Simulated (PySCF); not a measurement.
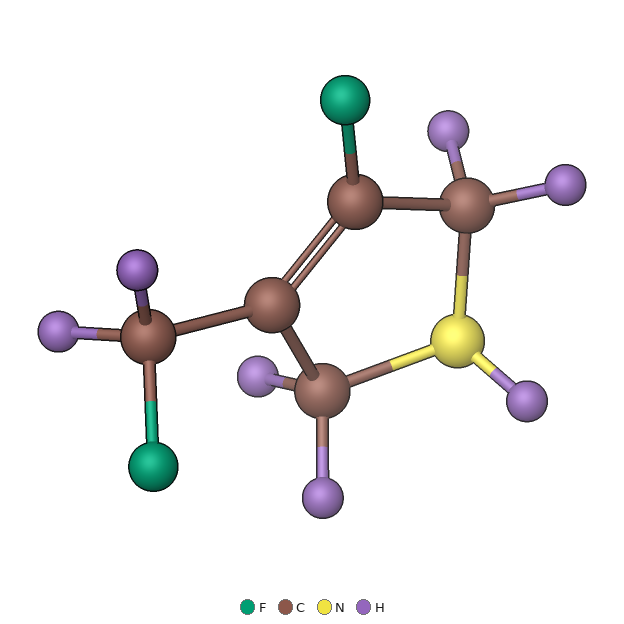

Rendered structure (ball-and-stick style). Multiple sticks mark multiple bonds (one Kekulé form).

Computed geometry: GFN2-xTB optimisation. No frequency run is at hand to confirm it as a minimum.

Description:

The molecule is C₅H₇F₂N. Its SMILES string is `FCC1=C(F)CNC1`. Independent rings (smallest set): 1 of 5 members. Among its groups: secondary amine, alkene, C–F bond. This geometry has C1 symmetry. Coordination: 3 C tetrahedral; 2 C trigonal planar; 1 N trigonal pyramidal.

The parts below concern this one geometry. Atoms keep their numbers from picture to picture.

Geometry

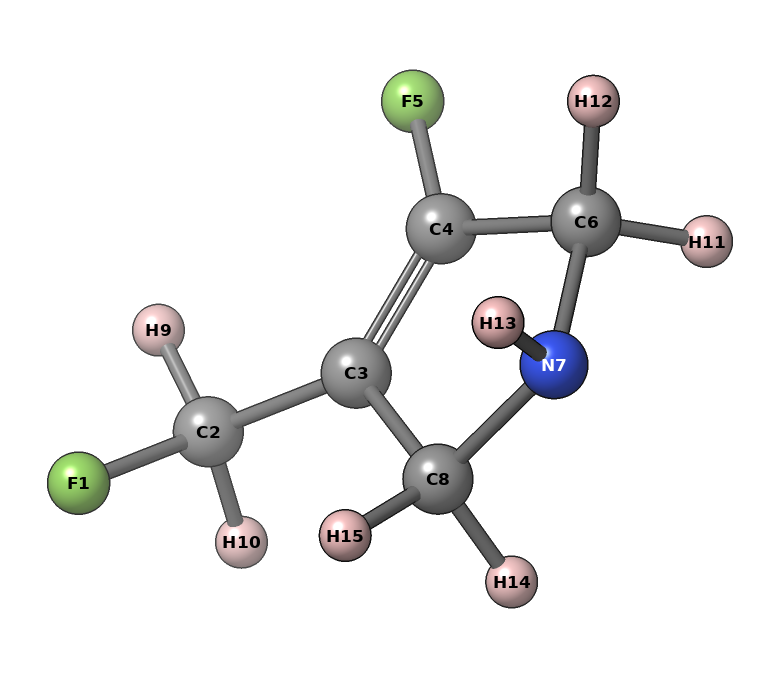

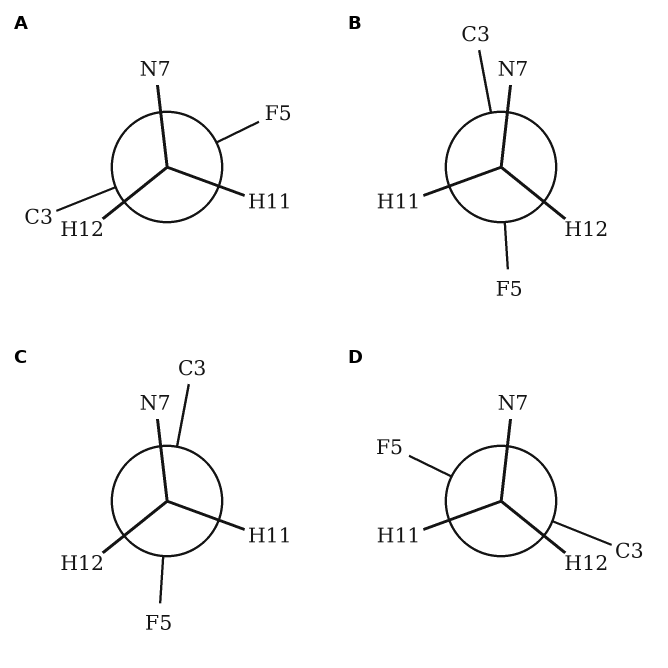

Distant atoms are faded towards the background colour. Bonds that would overlap in a projection are set slightly apart. No frequency run is at hand to confirm it as a minimum.

**Which Newman projection shows the view along C6–C4, with C6 in front?**

B. The torsion angle N7–C6–C4–F5 is 170°, antiperiplanar (anti).

Ring current

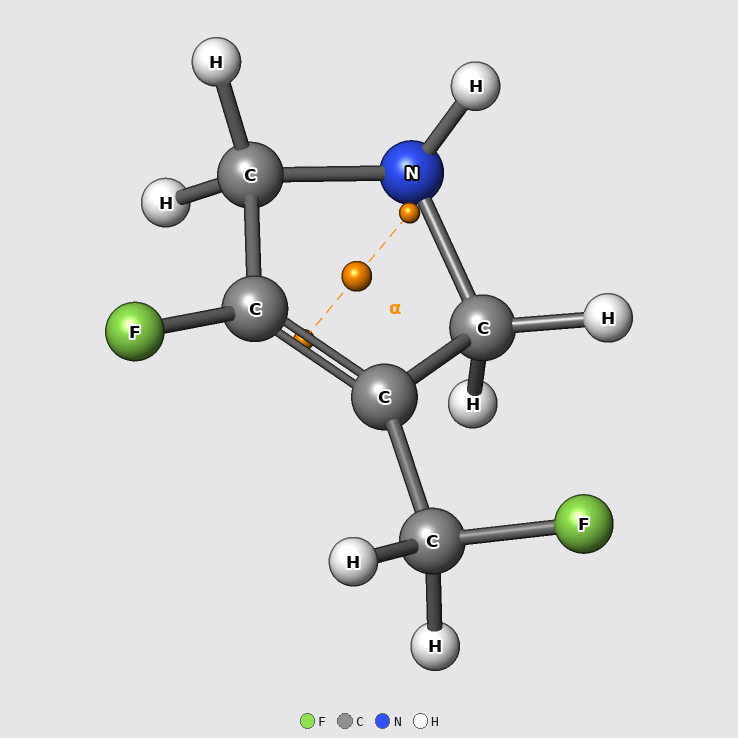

The small points mark where nucleus-independent chemical shifts (NICS) were computed: at the centre of each lettered ring and 1 Å above and below it. No frequency run is at hand to confirm it as a minimum. Properties computed with GIAO PBE0/pcSseg-1 NMR shielding, non-relativistic, gas phase (PySCF 2.14.0).

Give NICS(0), NICS(1) and the out-of-plane component NICS(1)zz for each ring (means of the two sides).

| ring | members | NICS(0) | NICS(1) | NICS(1)zz |
| --- | --- | --- | --- | --- |
| α | C4N | −4.7 | −2.4 | −2.1 |

Values in ppm.

**What do the values say about the ring currents?**

Ring α: weak, as in a non-aromatic ring. NICS is one index among several.

Electronic properties

No frequency run is at hand to confirm it as a minimum. Method: PBE0/def2-SVPD, gas phase (PySCF 2.14.0). Excitations: vertical, linear response.

**Estimate the HOMO energy (Kohn–Sham orbital).**

−6.93 eV.

**What is the lowest vertical singlet excitation?**

5.71 eV.

**Give the HOMO–LUMO gap at this level.**

6.99 eV.

**Estimate the brightest of the 6 lowest singlets.**

6.90 eV.

NMR shielding

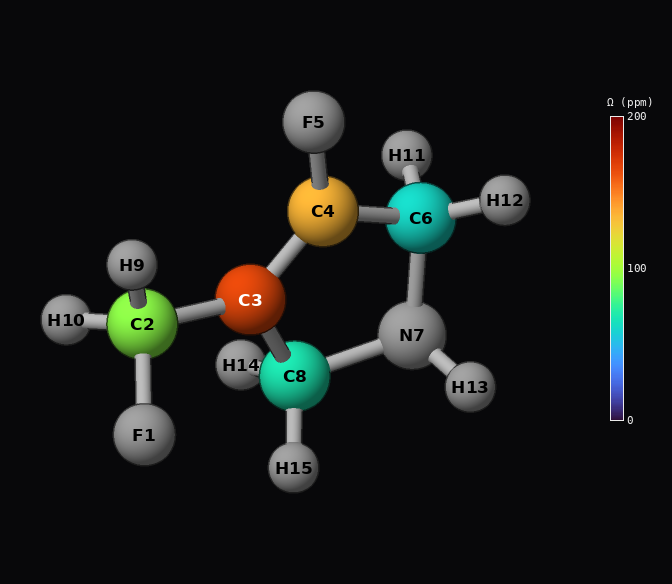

The C atoms are coloured by the span of their shielding tensor. No frequency run is at hand to confirm it as a minimum. Level of theory: GIAO PBE0/pcSseg-1 NMR shielding, non-relativistic, gas phase (PySCF 2.14.0). Principal shieldings σ11 ≤ σ22 ≤ σ33, span Ω = σ33 − σ11, skew κ = 3(σiso − σ22)/Ω.

**Which C atom has the most anisotropic shielding?**

C3, with a span of 165 ppm.

Give the shielding tensors of the C atoms.

```csv
atom,σ11,σ22,σ33,σiso,Ω,κ
C2,72.9,87.3,167.5,109.2,94.6,0.70
C3,−25.2,81.8,140.1,65.6,165.3,−0.29
C4,−66.9,48.2,67.5,16.2,134.4,−0.71
C6,99.1,135.3,160.5,131.6,61.3,−0.18
C8,95.9,135.1,164.4,131.8,68.4,−0.14
```

Shieldings and span in ppm.

Quadrupole coupling

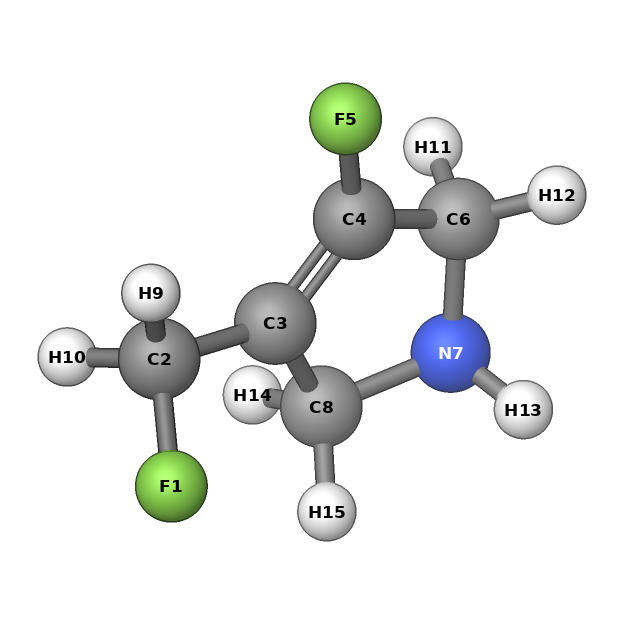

No frequency run is at hand to confirm it as a minimum. Electric field gradients from the ground-state density, PBE0/pcSseg-1 (PySCF 2.14.0), non-relativistic apart from any core potentials.

Give the largest field-gradient component, the quadrupole coupling constant and the asymmetry for 14N at N7 (Q = 20.44 mb).

| atom | V_zz (a.u.) | e²qQ/h (MHz) | η |
| --- | --- | --- | --- |
| N7 | −1.277 | −6.13 | 0.17 |

Wall-clock times with 15 atoms in the input: PBE0/pcSseg-1 NMR shielding, 21 s; TDDFT PBE0/def2-SVPD, 36 s. They ran on one thread of Arm Neoverse V1. This isn't a like-for-like benchmark. The hosts were shared, so the times are rough.
